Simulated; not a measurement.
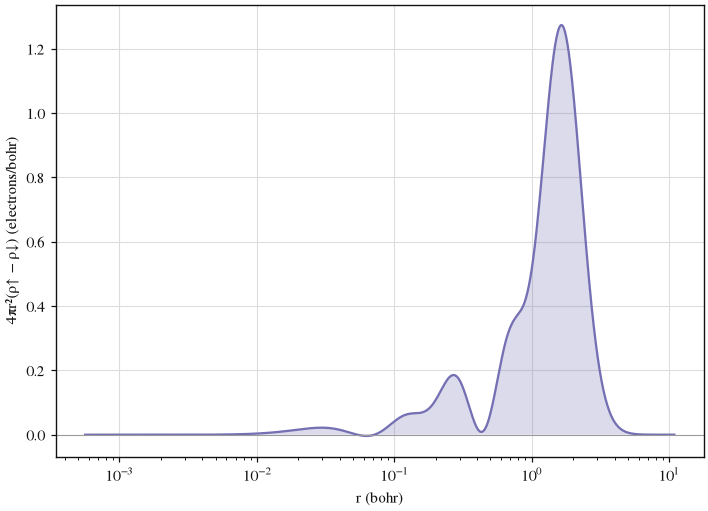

System: the actinium ion Ac³⁺, configuration [Xe] 4f14 5d10 5f1 6s2 6p5 (high spin). Theory: scalar-relativistic Kohn-Sham, exchange-only B88, spin-polarised, spherical densities, point nucleus (computed with the in-house radial solver).

```
Z 89
configuration [Hg] 6p5 5f1 7s0 6d0
relativity scalar-relativistic
functional b88,
spin polarised
nucleus point
c 137.035999084
```

Launched within a batch that task.json describes:
```bash
python run_ks.py task.json out
```

The plot shows the radial spin density.

> What does the plot show?

The curve integrates to 2 unpaired electrons, held by 5f (+1) and 6p (+1). Its largest value, 1.27 electrons/bohr, lies near r = 1.6 bohr. Regions of the opposite sign are negligible.

Cost: the run behind this needed 0.48 s of wall time on one thread of Arm Neoverse N1. The host was shared with other jobs, which can slow a run.
